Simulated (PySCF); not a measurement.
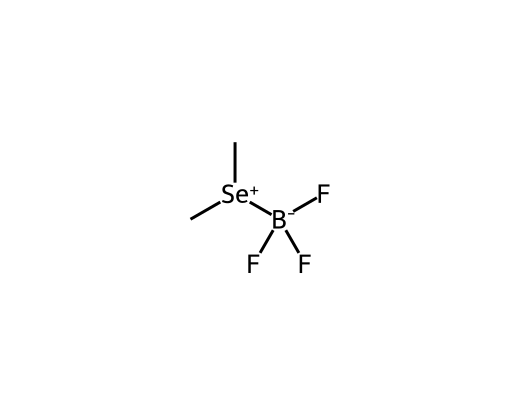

Question: Write the SMILES.

Answer: C[Se+](C)[B-](F)(F)F

Question: Give the formula, hydrogens included.

Answer: C2H6BF3Se.

Question: An optimisation with GFN2-xTB gave a structure of which point group?

Answer: Cs. Other conformers may differ.

More results for the same structure follow; atom numbers are the same in all pictures, views and colours differ. Computed geometry: GFN2-xTB optimisation. No frequency run is at hand to confirm it as a minimum.

**Shape**

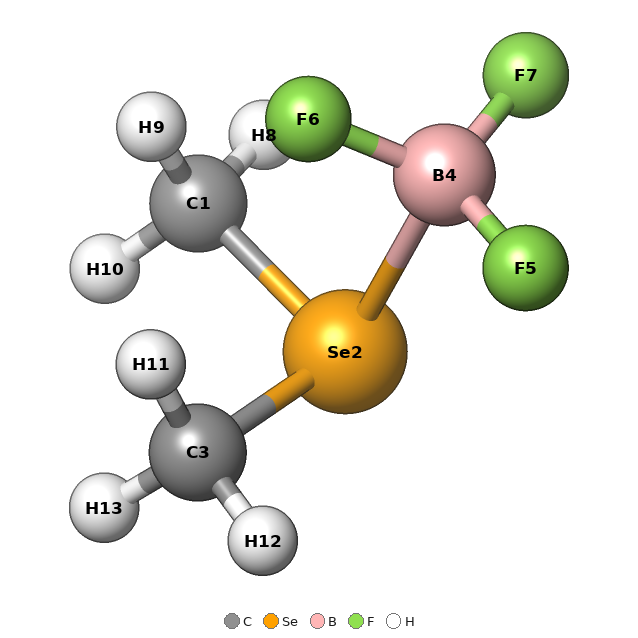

The atoms are numbered. No frequency run is at hand to confirm it as a minimum.

What are the angles C1–Se2–C3, C1–Se2–B4, Se2–C1–H9, Se2–C1–H8, Se2–C1–H10, Se2–B4–F6, Se2–B4–F5, F5–B4–F7, F5–B4–F6?

```json
{"angle": "C1–Se2–C3", "degrees": "97.8"}
{"angle": "C1–Se2–B4", "degrees": "95.4"}
{"angle": "Se2–C1–H9", "degrees": "109.0"}
{"angle": "Se2–C1–H8", "degrees": "107.5"}
{"angle": "Se2–C1–H10", "degrees": "109.1"}
{"angle": "Se2–B4–F6", "degrees": "99.3"}
{"angle": "Se2–B4–F5", "degrees": "102.5"}
{"angle": "F5–B4–F7", "degrees": "117.3"}
{"angle": "F5–B4–F6", "degrees": "115.6"}
```

**Quadrupole coupling**

No frequency run is at hand to confirm it as a minimum. Electric field gradients from the ground-state density, PBE0/pcSseg-1 (PySCF 2.14.0), non-relativistic apart from any core potentials.

Give the largest field-gradient component, the quadrupole coupling constant and the asymmetry for 11B at B4 (Q = 40.59 mb).

| atom | V_zz (a.u.) | e²qQ/h (MHz) | η |
| --- | --- | --- | --- |
| B4 | 0.194 | 1.85 | 0.08 |

**NMR shielding**

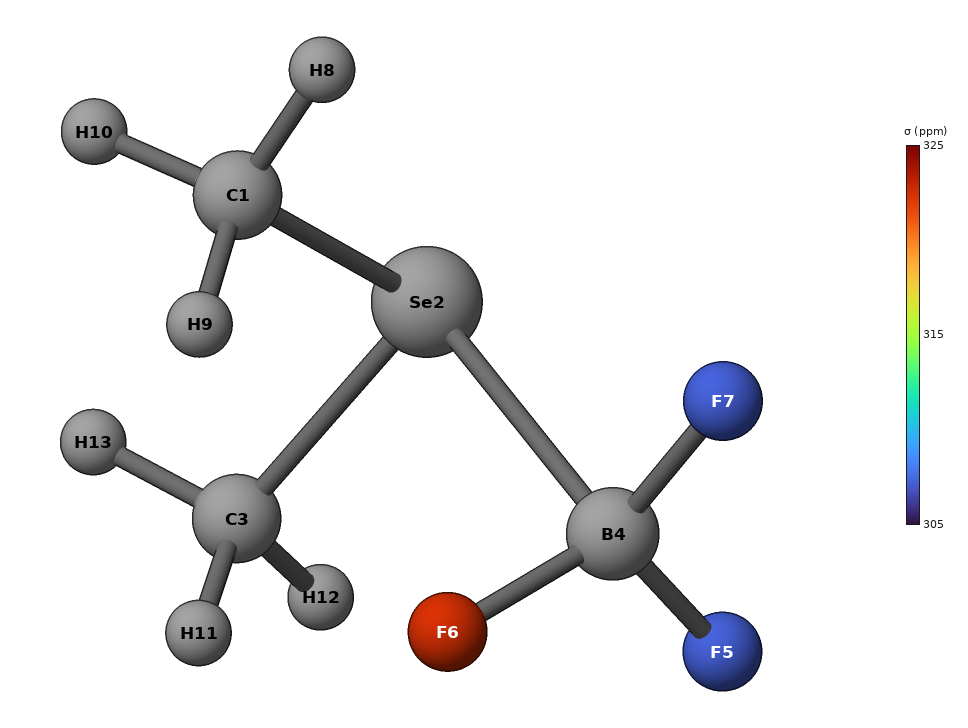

Atoms are coloured by their isotropic NMR shieldings (F only, the others grey). No frequency run is at hand to confirm it as a minimum. Method: GIAO PBE0/pcSseg-1 NMR shielding, non-relativistic, gas phase (PySCF 2.14.0).

Give the isotropic NMR shieldings of the F atoms atom by atom.

```
atom  σ (ppm)
  F5    307.2
  F6    322.5
  F7    307.2
```

**Electronic properties**

No frequency run is at hand to confirm it as a minimum. Method: PBE0/pcSseg-1, gas phase (PySCF 2.14.0).

What does the calculation give?

- dipole moment: 4.70 D
- HOMO energy (Kohn–Sham orbital): −7.79 eV
- LUMO energy (Kohn–Sham orbital): −0.26 eV
- HOMO–LUMO gap: 7.54 eV

**Charges**

The questions are on Hirshfeld charges. No frequency run is at hand to confirm it as a minimum. Properties computed with PBE0/pcSseg-1, gas phase (PySCF 2.14.0).

Question: Which atom carries the highest charge (most positive or least negative)?

Answer: B4 (0.24 e).

Question: And the lowest?

Answer: F5, F7 (−0.19 e).

List the Hirshfeld charges.

```csv
atom,value (e)
C1,−0.12
Se2,0.23
C3,−0.12
B4,0.24
F5,−0.19
F6,−0.17
F7,−0.19
H8,0.06
H9,0.05
H10,0.05
H11,0.05
H12,0.06
H13,0.05
```

The geometry is semi-empirical. Around B, Se such bond lengths and angles can be off by a tenth of an ångström or more and by several degrees, and values that hang on the shape move with them.

Cost: the PBE0/pcSseg-1 NMR shielding run behind this (13 atoms in its input) took 23 s on one thread (processor not recorded).
